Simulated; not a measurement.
**CBr$_{2}$ClF: density, localisation and related maps**

```xyz
5

C    -1.0275    0.4596   -0.8334
Br    1.0272   -1.3856    2.0109
Br   -1.7201   -0.7817   -2.0350
Cl    0.3805    0.1837   -0.0047
F    -1.9304    1.2106   -0.2581
```

Geometry: r2SCAN-D4/def2-SVP.

Level of theory: isolated molecule in a Gaussian basis; Kohn-Sham density functional theory, functional PBE0.

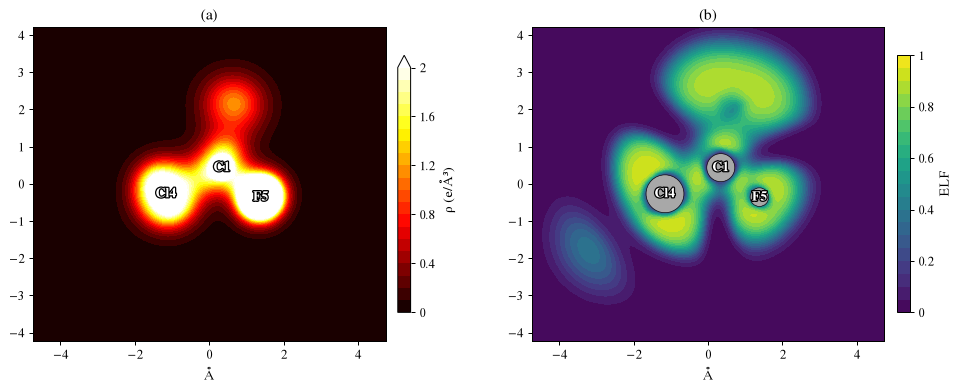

Figure 1. (a) total electron density; (b) ELF on the plane of atoms Cl4, C1 and F5. Grey discs cover the atomic cores in the ELF map.

What do the fields say about this system?

Answer. The plane passes through C, Cl and F nuclei.
C–F (1.31 Å): ρ is about 2.5 e/Å³ halfway; the ELF peaks at about 0.85 between the atoms: a shared but strongly polarised pair.
C–Cl (1.66 Å): ρ at the midpoint is about 1.7 e/Å³; the ELF peaks at about 0.85 between the atoms; a covalent bond.
The ELF also peaks beside Cl4, F5 and Br3, away from the bonds: lone-pair regions.

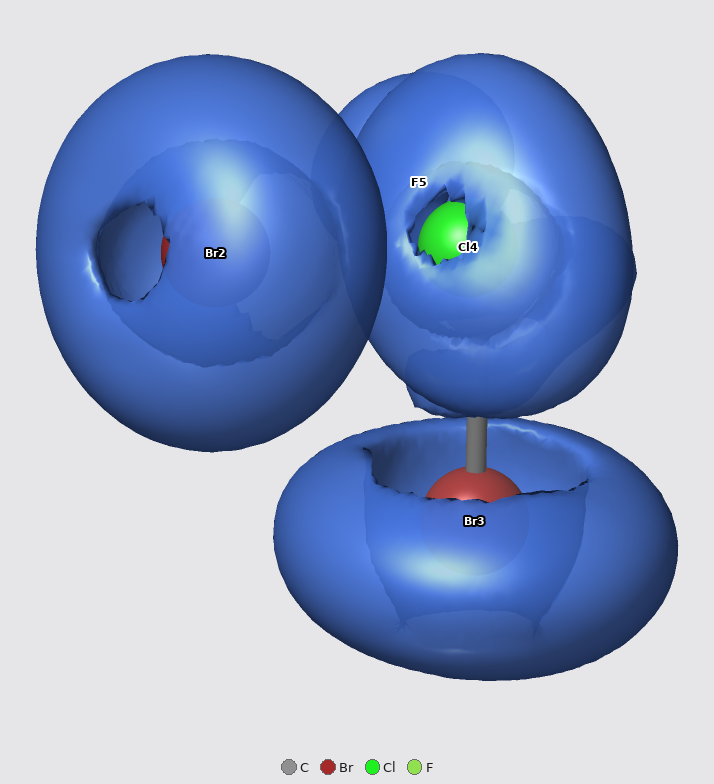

Figure 2. Isosurface of the ELF at 0.75 (blue), seen at an oblique angle. Only the valence region is drawn (cores and ρ < 0.01 e/Å³ removed).

Where are the electrons localised?

Answer. The ELF exceeds this value in one region on F in which the atom's valence shell and bonds are merged, one ring or bowl of non-bonding electrons around Br, one region wrapped around Br (its valence shell) and one joined region spread over several atoms (C, Cl), in which their bonds and any lone pairs are merged.

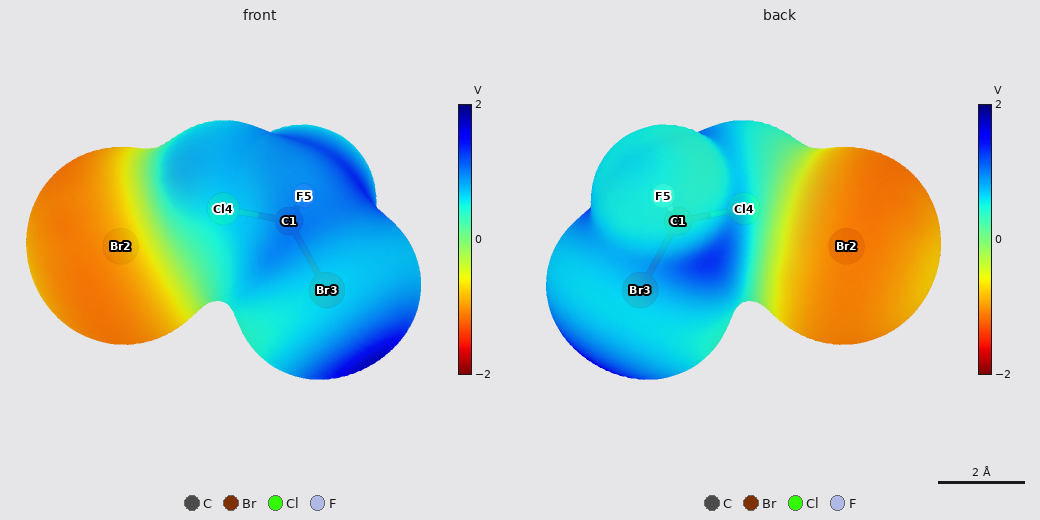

Figure 3. The molecular electrostatic potential painted on the density surface at 0.001 e/bohr³, seen at a tilt and from behind; the colour scale runs from red (negative) to blue (positive).

Describe the electrostatic potential map.

Answer. The most negative region (about −1.2 V, or −28 kcal/mol for a unit charge) lies over Br2, the most positive (about +1.7 V, or +39 kcal/mol for a unit charge) over Br3. Br3 shows a σ-hole: about +1.7 V, or +39 kcal/mol for a unit charge at the tip opposite its bond, against about +0.6 V, or +14 kcal/mol for a unit charge on its flanks.

What dipole moment does the calculation give?

Answer. Its dipole moment is 5.72 D.

Run time: the run behind this (5 atoms in its input) took 11 s of wall time on 2 threads of Intel Xeon Platinum 8488C (Sapphire Rapids). Command: `dft run input.yaml --threads 2 --pin off --max-ram 4350MiB --events-out events.jsonl --progress --plain --runs-dir runs`. The host was shared with other jobs. The program was a development build.
